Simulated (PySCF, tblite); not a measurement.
# C₄H₉BrGeO: geometry, infrared bands and NMR shifts

What infrared bands and NMR shifts should C₄H₉BrGeO (`[Br][GeH2][CH2]C1COC1`) show?

Computed with tblite 0.8.0 and PySCF 2.14.0, with density-fitted response routines of our own, on a single molecule in the gas phase. Atoms are numbered from 0 throughout.

### Step 1. The molecule as given

16 atoms, charge 0, multiplicity 1; geometry from: force field or distance geometry start.

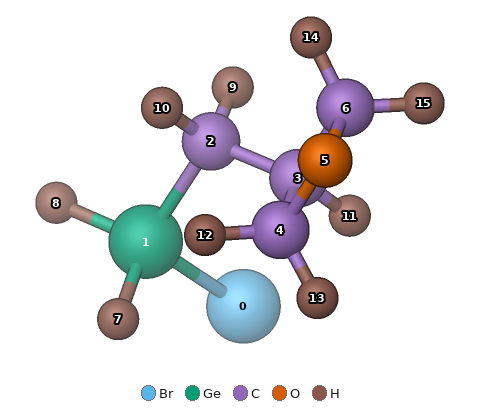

As it starts; bromine blue, germanium teal, carbon purple, oxygen orange, hydrogen brown, atoms numbered.

### Step 2. Optimising the geometry with GFN2-xTB

Job settings and geometry (Å):

```
{"job": {"kind": "relax", "xc": "GFN2-xTB", "basis": "xTB"}, "charge": 0, "multiplicity": 1}
Br     2.993100    -0.616900     1.905300
Ge     2.268200    -0.058100    -0.250400
C      0.571900     0.865500    -0.143900
C     -0.506600    -0.027900     0.470700
C     -1.072700    -1.085000    -0.446800
O     -2.351400    -0.487200    -0.465000
C     -1.905100     0.534600     0.400700
H      2.118900    -1.349800    -1.077500
H      3.327800     0.858300    -0.907400
H      0.687400     1.772600     0.487700
H      0.268800     1.188800    -1.172500
H     -0.254500    -0.431300     1.489800
H     -0.630200    -1.082700    -1.463500
H     -1.102600    -2.094500     0.006400
H     -1.978200     1.537800    -0.082000
H     -2.442600     0.484700     1.391200
```

Launch:

```console
> OMP_NUM_THREADS=1 python probes_run.py task.json out
```

This one command runs all jobs of the session in turn.

Standard output:

```text
step      E/eV     max force
  0    -632.41242    1.778
  1    -632.52058    0.649
  2    -632.55969    0.472
  3    -632.59820    0.431
  4    -632.61460    0.399
  5    -632.62626    0.229
  6    -632.63238    0.284
  7    -632.63722    0.270
  8    -632.64105    0.155
  9    -632.64383    0.114
 10    -632.64583    0.110
 11    -632.64760    0.144
 12    -632.64935    0.124
 13    -632.65073    0.075
 14    -632.65147    0.053
 15    -632.65182    0.044
 16    -632.65206    0.041
 17    -632.65227    0.034
 18    -632.65244    0.030
 19    -632.65261    0.036
 20    -632.65280    0.049
 21    -632.65300    0.043
 22    -632.65315    0.032
 23    -632.65324    0.026
 24    -632.65331    0.020
 25    -632.65336    0.017
 26    -632.65341    0.015
 27    -632.65345    0.016
 28    -632.65348    0.015
 29    -632.65351    0.013
 30    -632.65353    0.013
 31    -632.65356    0.012
 32    -632.65358    0.013
 33    -632.65361    0.015
 34    -632.65364    0.016
 35    -632.65368    0.018
 36    -632.65372    0.018
 37    -632.65378    0.020
 38    -632.65386    0.022
 39    -632.65394    0.030
 40    -632.65402    0.033
 41    -632.65410    0.025
 42    -632.65418    0.023
 43    -632.65427    0.024
 44    -632.65438    0.036
 45    -632.65451    0.040
 46    -632.65467    0.032
 47    -632.65485    0.038
 48    -632.65508    0.037
 49    -632.65534    0.050
 50    -632.65558    0.046
 51    -632.65574    0.033
 52    -632.65584    0.032
 53    -632.65593    0.038
 54    -632.65603    0.040
 55    -632.65614    0.033
 56    -632.65623    0.024
 57    -632.65632    0.024
 58    -632.65640    0.026
 59    -632.65646    0.025
 60    -632.65652    0.019
 61    -632.65658    0.025
 62    -632.65663    0.024
 63    -632.65669    0.019
 64    -632.65673    0.014
 65    -632.65675    0.010
```

Along the way: (not every step is listed)

```csv
step,energy from step 0 (eV),largest force (eV/Å)
0,0.0000,1.7783
1,-0.1082,0.6486
2,-0.1473,0.4718
3,-0.1858,0.4312
4,-0.2022,0.3989
5,-0.2138,0.2295
6,-0.2200,0.2836
7,-0.2248,0.2696
8,-0.2286,0.1552
13,-0.2383,0.0749
18,-0.2400,0.0299
23,-0.2408,0.0264
28,-0.2411,0.0153
33,-0.2412,0.0147
38,-0.2414,0.0216
43,-0.2418,0.0243
48,-0.2427,0.0369
53,-0.2435,0.0383
58,-0.2440,0.0262
60,-0.2441,0.0189
61,-0.2442,0.0250
62,-0.2442,0.0240
63,-0.2443,0.0188
64,-0.2443,0.0142
65,-0.2443,0.0099
```

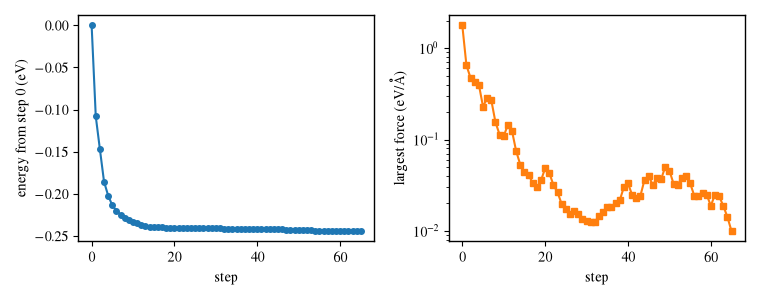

Energy and largest force along the relaxation.

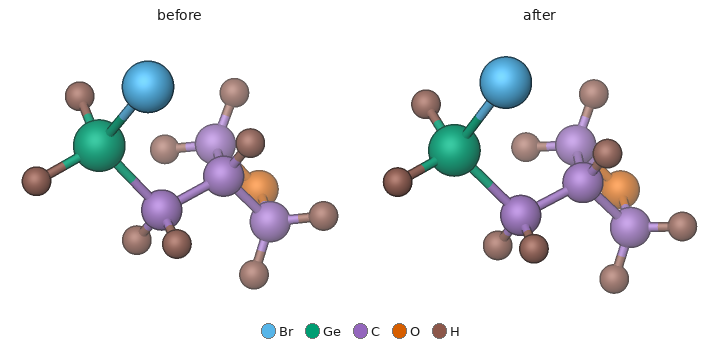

The geometry before (left) and after (right).

Distances of close pairs at the start and the end, largest changes first:

```csv
bond,before (Å),after (Å),change (Å)
Br0–Ge1,2.342,2.276,-0.066
Ge1–C2,1.934,1.987,+0.053
C6–H15,1.128,1.093,-0.035
Ge1–H8,1.547,1.514,-0.033
C3–H11,1.125,1.093,-0.032
C2–H10,1.120,1.091,-0.029
Ge1–H7,1.541,1.512,-0.029
C3–C6,1.509,1.536,+0.027
```

The final coordinates are the input of the step that follows.

### Step 3. Infrared spectrum with GFN2-xTB

Job settings and geometry (Å):

```
{"job": {"kind": "ir", "xc": "GFN2-xTB", "basis": "xTB"}, "charge": 0, "multiplicity": 1}
Br     2.858221    -0.872121     1.726464
Ge     2.296007    -0.047282    -0.318744
C      0.552164     0.889859    -0.147221
C     -0.519846     0.023296     0.483776
C     -1.056007    -1.126598    -0.377951
O     -2.362638    -0.552665    -0.401307
C     -1.957352     0.558054     0.400300
H      2.296034    -1.247755    -1.238491
H      3.435478     0.868394    -0.713955
H      0.700203     1.787391     0.461031
H      0.232562     1.215932    -1.138100
H     -0.227350    -0.282241     1.491084
H     -0.624787    -1.194318    -1.384253
H     -1.052169    -2.116565     0.087133
H     -2.073535     1.507166    -0.132688
H     -2.504584     0.598396     1.345798
```

Standard output:

```text
mode    cm-1     km/mol
  1      26.2      3.26
  2      63.2      6.89
  3      86.2      5.21
  4      93.7      1.82
  5     186.7      4.34
  6     284.4      2.21
  7     304.0      8.63
  8     366.1     18.46
  9     420.1     36.26
 10     582.9     13.69
 11     619.9     11.88
 12     670.0    362.47
 13     745.8     36.54
 14     786.7    131.55
 15     813.2    232.03
 16     896.6      2.81
 17     909.0      5.62
 18     999.3      4.88
 19    1027.6     26.76
 20    1053.8     32.65
 21    1079.9     54.63
 22    1109.8      0.28
 23    1119.5     10.52
 24    1141.7      9.28
 25    1181.4     16.66
 26    1201.9      5.89
 27    1234.0      0.70
 28    1257.9      2.50
 29    1264.9      3.10
 30    1338.6      0.90
 31    1442.4      1.95
 32    1473.5      2.26
 33    1482.8      1.26
 34    1868.7    201.65
 35    1936.1    411.97
 36    2890.9     49.21
 37    2920.2     30.65
 38    2931.3     24.76
 39    2939.0     23.78
 40    2948.2     51.56
 41    2958.0     51.70
 42    2968.2     37.42
```

The strongest bands and the atoms that carry them (share of the mass-weighted mode):

```csv
cm⁻¹,km/mol,atoms
670,362.5,"H8 52 %, H7 23 %, C2 11 %"
787,131.6,"C2 18 %, H10 17 %, H9 16 %"
813,232.0,"H7 48 %, H8 48 %"
1080,54.6,"O5 38 %, C4 27 %, C6 17 %"
1869,201.7,"H8 59 %, H7 40 %"
1936,412.0,"H7 58 %, H8 40 %"
2948,51.6,"H15 67 %, H14 21 %"
2958,51.7,H11 76 %
```

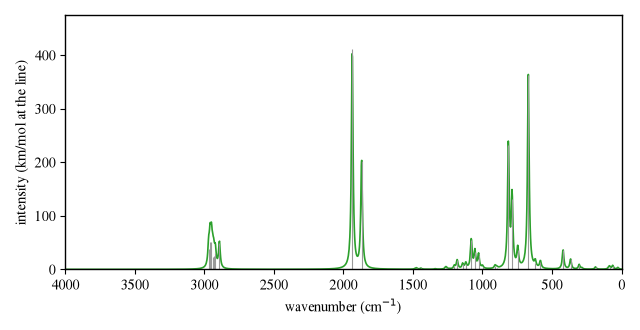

The infrared spectrum from these modes, unscaled. Lines are broadened to a width of 14 cm⁻¹ (Lorentzian).

### Step 4. Shielding tensors: PBE0/pcSseg-1

Same as in step 3 but for these lines:

```diff
@@ -1,2 +1,2 @@
-{"job": {"kind": "ir", "xc": "GFN2-xTB", "basis": "xTB"}, "charge": 0, "multiplicity": 1}
+{"job": {"kind": "nmr", "xc": "PBE0", "basis": "pcSseg-1"}, "charge": 0, "multiplicity": 1}
 Br     2.858221    -0.872121     1.726464
```

With the program's defaults for keys left out, this is: GIAO PBE0/pcSseg-1 NMR shielding, non-relativistic, gas phase.

Standard output:

```text
coarse grid: 62896 points
cycle   1  E = -4882.7501725191  dE = -1.029e+00  |g| = 1.231e+00  |ddm| = 3.718e+00
cycle   2  E = -4882.6523313136  dE =  9.784e-02  |g| = 1.283e+00  |ddm| = 1.503e+00
cycle   3  E = -4882.8604129912  dE = -2.081e-01  |g| = 2.759e-01  |ddm| = 1.080e+00
cycle   4  E = -4882.8717753790  dE = -1.136e-02  |g| = 8.127e-02  |ddm| = 1.915e-01
cycle   5  E = -4882.8725650701  dE = -7.897e-04  |g| = 1.882e-02  |ddm| = 5.744e-02
cycle   6  E = -4882.8726155227  dE = -5.045e-05  |g| = 3.211e-03  |ddm| = 1.379e-02
cycle   7  E = -4882.8726169987  dE = -1.476e-06  |g| = 9.987e-04  |ddm| = 3.764e-03
final grid: 130504 points
cycle   8  E = -4882.8726300582  dE =  6.426e-08  |g| = 1.244e-03  |ddm| = 2.727e-03
cycle   9  E = -4882.8726297666  dE =  2.916e-07  |g| = 1.655e-03  |ddm| = 2.685e-03
cycle  10  E = -4882.8726304462  dE = -6.797e-07  |g| = 1.092e-04  |ddm| = 1.504e-03
cycle  11  E = -4882.8726304481  dE = -1.823e-09  |g| = 1.665e-05  |ddm| = 1.073e-04
cycle  12  E = -4882.8726304481  dE = -4.002e-11  |g| = 6.015e-06  |ddm| = 1.276e-05
converged SCF energy = -4882.8726304481

GIAO shielding tensors (ppm)
atom      isotropic    diamagn.    paramagn.     s11        s22        s33       span
  0 Br    2874.139    3124.137    -249.999   2773.180   2907.436   2941.801    168.621
  1 Ge    1383.067    2753.120   -1370.054   1229.605   1389.274   1530.321    300.716
  2 C      158.084     249.394     -91.310    143.631    160.795    169.826     26.195
  3 C      155.457     246.057     -90.600    137.392    155.575    173.404     36.013
  4 C      107.580     247.709    -140.129     83.110     85.737    153.891     70.781
  5 O      337.184     396.763     -59.579    268.996    364.044    378.512    109.516
  6 C      105.673     247.374    -141.701     80.575     86.589    149.855     69.280
  7 H       26.443      27.698      -1.256     19.470     21.949     37.908     18.438
  8 H       26.377      26.881      -0.505     18.353     21.928     38.849     20.496
  9 H       30.013      30.152      -0.138     25.661     28.580     35.799     10.138
 10 H       30.189      31.147      -0.958     25.309     28.352     36.905     11.596
 11 H       28.253      31.539      -3.286     22.025     30.662     32.072     10.047
 12 H       27.306      30.980      -3.674     22.970     28.795     30.153      7.183
 13 H       26.681      30.146      -3.466     23.024     27.707     29.311      6.287
 14 H       27.236      29.890      -2.654     23.764     26.997     30.948      7.184
 15 H       26.624      29.227      -2.604     23.675     25.712     30.483      6.808
```

It took 53 s on 1 thread of Arm Neoverse V2, shared host; peak memory 0.97 GiB.

The references, computed at this level on geometries of the same kind, shield at (ppm): 1H TMS 31.72, 13C TMS 186.9, 17O H2O 336.1, 73Ge GeMe4 1331, 79Br HBr 2622. Their shielding less the atom's gives the shift. The references are single molecules in the gas phase, so shifts against H2O, NH3, PH3, H3PO4 or CFCl3 are not on the usual liquid scales and can be off by tens of ppm. Atoms listed in one row are averaged.

```csv
atoms,environment,σ (ppm),δ (ppm)
"C4, C6",sp3 CH2 bonded to O,106.6,80.3
C3,sp3 CH in a ring,155.5,31.5
C2,sp3 CH2 bonded to Ge,158.1,28.8
"H7, H8","hydrogen on a germanium bonded to C, Br",26.41,5.31
"H13, H15",hydrogen on an sp3 CH2 bonded to O,26.65,5.06
"H12, H14",hydrogen on an sp3 CH2 bonded to O,27.27,4.45
H11,hydrogen on an sp3 CH in a ring,28.25,3.46
"H9, H10",hydrogen on an sp3 CH2 bonded to Ge,30.10,1.62
Br0,bromine bonded to Ge,2874,-252
Ge1,"germanium bonded to C, Br, 2 H",1383,-52
O5,ether oxygen,337.2,-1.1
```

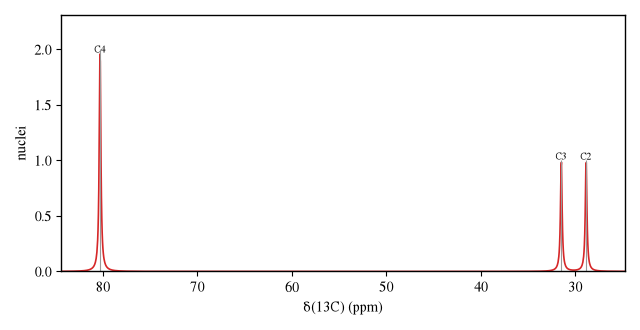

13C lines at the computed shifts, without couplings. Lines are broadened to a width of 0.21 ppm (Lorentzian).

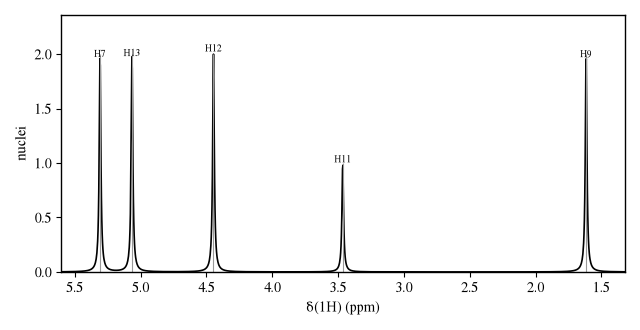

1H lines at the computed shifts, without couplings. Lines are broadened to a width of 0.01 ppm (Lorentzian).

The run also stored atomic charges by several schemes (e):

```csv
atoms,Mulliken,IAO,Hirshfeld,ESP fit
Br0,-0.37,-0.27,-0.14,-0.17
Ge1,0.50,0.61,0.34,0.15
C2,-0.41,-0.49,-0.14,-0.30
C3,-0.47,-0.14,-0.04,-0.09
"C4, C6",0.18,-0.05,0.00,0.21
O5,-0.51,-0.42,-0.18,-0.45
```

Hirshfeld charges:

Br0 -0.14; Ge1 0.34; C2 -0.14; C3 -0.04; C4 0.00; O5 -0.18; C6 0.01; H7 -0.06; H8 -0.06; H9 0.04; H10 0.04; H11 0.03; H12 0.03; H13 0.04; H14 0.04; H15 0.04

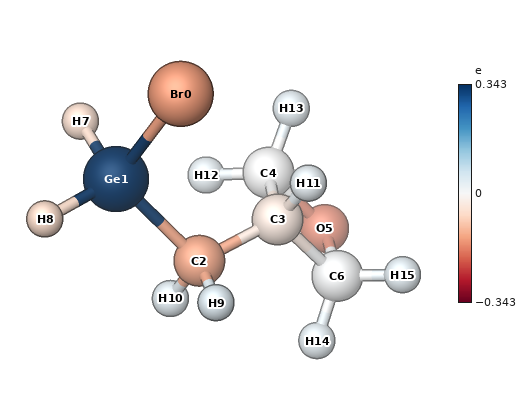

Hirshfeld charges, as colours on the atoms.

Mayer bond orders: Br0–Ge1 0.91, Ge1–C2 0.94, C2–C3 0.98, C3–C4 1.00, C4–O5 0.93, O5–C6 0.94, C6–C3 1.01.

Ring of atoms C3, C4, O5, C6: NICS(0) 1.0, NICS(1) 1.9, NICS(1)zz 5.2 ppm (means of both faces).

Orbitals, density, ELF and potential are computed afterwards from the orbital file.

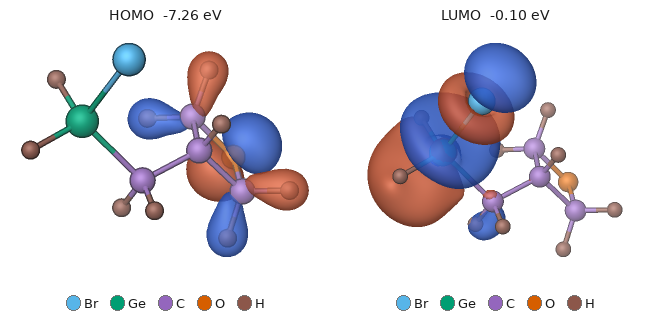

Frontier orbitals at PBE0/pcSseg-1; each surface holds 70 % of the orbital's density, blue and red mark the sign.

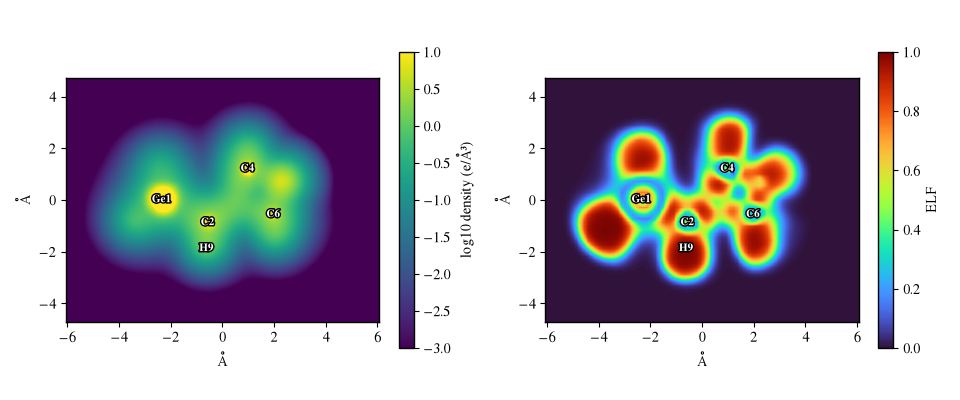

Density (left) and ELF (right) in a plane through or near 5 of the atoms.

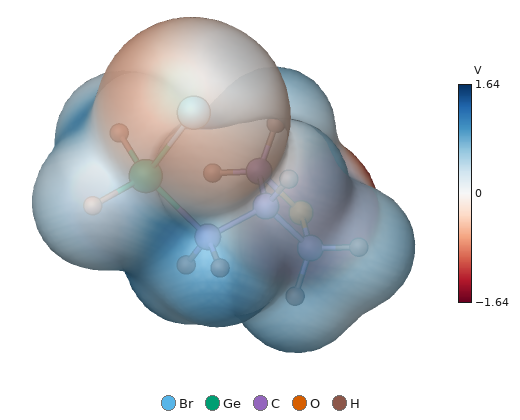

The potential that a unit positive charge feels on the 0.002 e/bohr³ surface, from -1.64 V near O5 to 1.39 V near H10.

### Step 5. What came out

```
                                                               quantity                             value
                              strongest single infrared mode (GFN2-xTB)             1936 cm⁻¹, 412 km/mol
                                           zero-point energy (GFN2-xTB)                     73.8 kcal/mol
13C shifts against TMS (PBE0/pcSseg-1, means over atoms taken as alike)              80.3, 31.5, 28.8 ppm
 1H shifts against TMS (PBE0/pcSseg-1, means over atoms taken as alike)  5.31, 5.06, 4.45, 3.46, 1.62 ppm
                                79Br shifts against HBr (PBE0/pcSseg-1)                          -252 ppm
                              73Ge shifts against GeMe4 (PBE0/pcSseg-1)                           -52 ppm
                                 17O shifts against H2O (PBE0/pcSseg-1)                          -1.1 ppm
                                  surface potential, least and greatest                -1.64 V and 1.39 V
```

Over 65 steps the energy fell by 0.244 eV; of the close pairs, Br0–Ge1 changed most, 2.342 to 2.276 Å. No mode is imaginary among the 42: a minimum at this level. The strongest single mode, at 1936 cm⁻¹, moves mainly H7 and H8. GFN2-xTB is a fitted tight-binding method: band positions and strengths are rough. Its intensities can rank the bands wrongly. The most deshielded carbon is C4, C6 (mean) (sp3 CH2 bonded to O), at 80.3 ppm: pulled downfield by the heteroatom. At PBE0/pcSseg-1: The largest span, 301 ppm, is at Ge1, where the paramagnetic term is -1370 ppm. Spin-orbit coupling is left out, which matters for shieldings and couplings at and beside the heavy atoms.
